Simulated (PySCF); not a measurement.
NMR shielding calculation of C5H5B

C5H5B, computed with GIAO KT2/aug-cc-pVDZ NMR shielding, non-relativistic, gas phase (PySCF 2.14.0).

The geometry comes from this level: GFN2-xTB. It belongs to a series of runs on one base structure; here: KT2/aug-cc-pVDZ; grid level 3; guess atom. Figures and captions count atoms from 1; the log counts them from 0 in places.

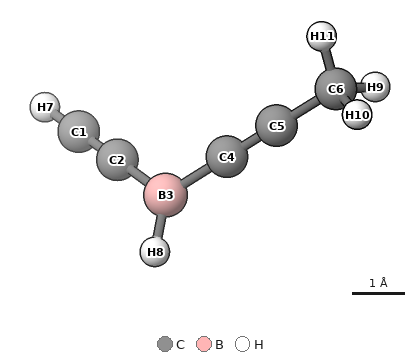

Fig. 1: The input geometry (ball-and-stick view, seen at a tilt; atoms are numbered from 1 in the order of the input).

The input
```
{"job": {"kind": "nmr", "xc": "KT2", "basis": "aug-cc-pVDZ", "pop": false, "grid": 3, "scf": {"guess": "atom"}}, "charge": 0, "multiplicity": 1}
C      3.360423    -0.627940     0.316539
C      2.435521     0.130265     0.164740
B      1.281636     1.080693    -0.024422
C     -0.112676     0.531683    -0.066441
C     -1.237483     0.089181    -0.100750
C     -2.582991    -0.432382    -0.145231
H      4.170647    -1.286104     0.449366
H      1.477907     2.232306    -0.135722
H     -2.759011    -0.899487    -1.114649
H     -3.309150     0.368310    -0.002226
H     -2.719398    -1.183856     0.632832
```

The first line tells a small driver script what to run in PySCF; the rest is the geometry in Å.

Command:
```bash
OMP_NUM_THREADS=1 python <driver script> task.json out
```

What the program printed
```
final grid: 133680 points
cycle   1  E = -221.7229683301  dE =  1.235e+00  |g| = 1.338e+00  |ddm| = 3.413e+01
cycle   2  E = -220.9315197228  dE =  7.914e-01  |g| = 1.972e+00  |ddm| = 1.941e+01
cycle   3  E = -222.1520347114  dE = -1.221e+00  |g| = 6.594e-01  |ddm| = 9.427e+00
cycle   4  E = -222.2676981839  dE = -1.157e-01  |g| = 3.058e-01  |ddm| = 2.155e+00
cycle   5  E = -222.2883200883  dE = -2.062e-02  |g| = 1.360e-01  |ddm| = 1.407e+00
cycle   6  E = -222.2929920258  dE = -4.672e-03  |g| = 6.837e-02  |ddm| = 4.800e-01
cycle   7  E = -222.2941594527  dE = -1.167e-03  |g| = 2.348e-02  |ddm| = 1.767e-01
cycle   8  E = -222.2943086263  dE = -1.492e-04  |g| = 5.149e-03  |ddm| = 8.539e-02
cycle   9  E = -222.2943172616  dE = -8.635e-06  |g| = 1.269e-03  |ddm| = 2.750e-02
cycle  10  E = -222.2943178369  dE = -5.753e-07  |g| = 2.781e-04  |ddm| = 6.979e-03
cycle  11  E = -222.2943178582  dE = -2.127e-08  |g| = 1.044e-04  |ddm| = 1.616e-03
cycle  12  E = -222.2943178616  dE = -3.475e-09  |g| = 1.132e-05  |ddm| = 4.769e-04
cycle  13  E = -222.2943178617  dE = -2.456e-11  |g| = 7.242e-06  |ddm| = 1.050e-04
converged SCF energy = -222.2943178617

GIAO shielding tensors (ppm)
atom      isotropic    diamagn.    paramagn.     s11        s22        s33       span
  0 C       92.113     264.227    -172.114     55.129     65.502    155.708    100.579
  1 C      106.309     215.754    -109.445     16.556     28.830    273.540    256.984
  2 B       74.061     230.859    -156.797     29.496     53.181    139.506    110.010
  3 C      104.060     217.684    -113.623     20.826     43.730    247.624    226.799
  4 C       73.431     269.845    -196.414     23.434     45.178    151.682    128.248
  5 C      186.687     232.549     -45.861    179.753    180.016    200.294     20.540
  6 H       27.459      33.007      -5.548     24.972     25.581     31.825      6.853
  7 H       25.792      27.223      -1.431     25.517     25.601     26.257      0.740
  8 H       29.203      28.434       0.770     25.154     27.609     34.846      9.692
  9 H       29.203      26.863       2.340     24.531     27.675     35.401     10.870
 10 H       29.212      28.751       0.461     24.807     27.804     35.024     10.217
```

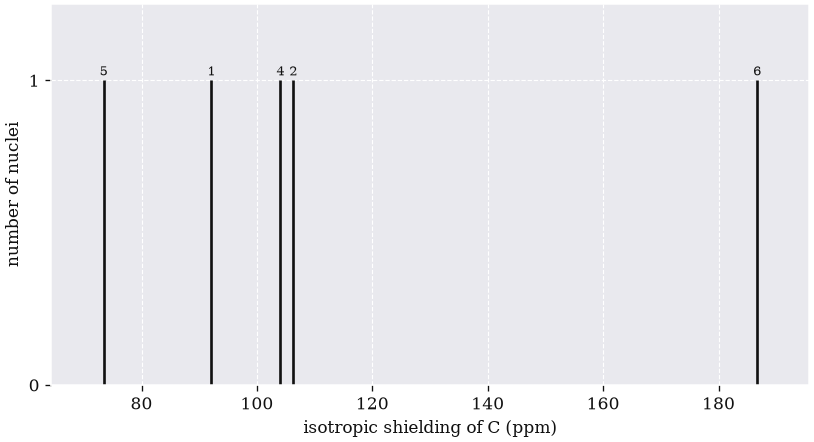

Fig. 2: Isotropic shieldings of the carbon nuclei in this fixed geometry, labelled by atom number; shielding grows to the right, so chemical shift grows to the left. The least shielded is C5 (73.4 ppm), the most shielded C6 (186.7 ppm).

Key numbers

| quantity | value |
| --- | --- |
| outcome | converged |
| total energy | −222.294318 hartree |
| HOMO | −6.43 eV |
| LUMO | −3.15 eV |
| dipole moment | 2.09 D |
| isotropic shielding, C | 73.4 to 186.7 ppm |
| isotropic shielding, B | 74.1 ppm |
| isotropic shielding, H | 25.8 to 29.2 ppm |
| hardware | 1 CPU thread, shared host |
| wall time | 24 s |
| peak memory | 0.54 GiB |

Settings chosen away from the usual ones: KT2/aug-cc-pVDZ; grid level 3; guess atom.

Hardware: one thread of Arm Neoverse V2. The machine was shared with other jobs.
